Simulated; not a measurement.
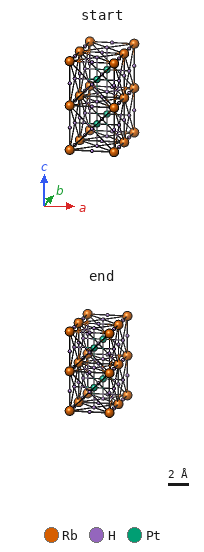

The structure of a crystal of RbH$_{6}$Pt (a generated structure, set up in Pm-3m) (coarse preliminary run) before (top) and after (bottom) a relaxation, at one scale.

A ball-and-stick model of the cell of the calculation, repeated 1 × 2 × 2 with one cell outlined, seen slightly off an axis.

Method: DFT PBE, scalar-relativistic, plane waves, PAW.

Input file:
```yaml
crystal:
  lattice:
    - [4.58883082, 0.0, 0.0]
    - [0.0, 4.58883082, 0.0]
    - [0.0, 0.0, 4.58883082]
  atoms:
    - { symbol: Rb, position: [0.0, 0.0, 0.0] }
    - { symbol: H, position: [0.0, 0.5, 0.5] }
    - { symbol: H, position: [0.5, 0.0, 0.5] }
    - { symbol: H, position: [0.5, 0.5, 0.0] }
    - { symbol: H, position: [0.5, 0.0, 0.0] }
    - { symbol: H, position: [0.0, 0.5, 0.0] }
    - { symbol: H, position: [0.0, 0.0, 0.5] }
    - { symbol: Pt, position: [0.5, 0.5, 0.5] }
basis:
  ecutwfc: 420
kpoints:
  mp_grid: { grid: [4, 4, 4] }
hamiltonian:
  xc: pbe
scf:
  occupations: { method: gaussian, width: 0.1 }
  lower_state_search: "off"
output:
  forces: true
  stress: true
  eigenvalues: true
relax:
  adjacent_minimum: "off"
  f_tol: 0.04
  max_steps: 70
  cell: { stress_tol: 0.4 }
```

Launched with:
```bash
dft run input.yaml --threads 1 --pin off --max-ram 2560MiB --backend cpu --events-out ev --progress --plain --runs-dir out
```

### Summarise the run.

No atom moves by more than 0.005 Å relative to the cell. The volume changes by −28.6 %, with a = b = c 4.589 → 4.102 Å (−10.6 %). Among the contacts that change: Rb1–Pt8 3.974 → 3.552 Å, Rb1–H2 3.245 → 2.900 Å, H2–Pt8 2.294 → 2.051 Å, Rb1–H5 2.294 → 2.051 Å. The space group stays Pm-3m (No. 221). After 4 accepted moves (5 points after the start) the energy has fallen by 146 meV per atom. All forces vanish by symmetry, so only the cell relaxes. Pressure: −10.08 GPa at the start and −0.09 GPa at the end. The SCF was repeated once at an unchanged geometry on a basis and grid sized afresh for the cell, which shifted the energy by 1.4 meV per atom at most. Cost: 10 s on 1 thread of Arm Neoverse V1, on a shared host, peak memory 0.41 GiB.
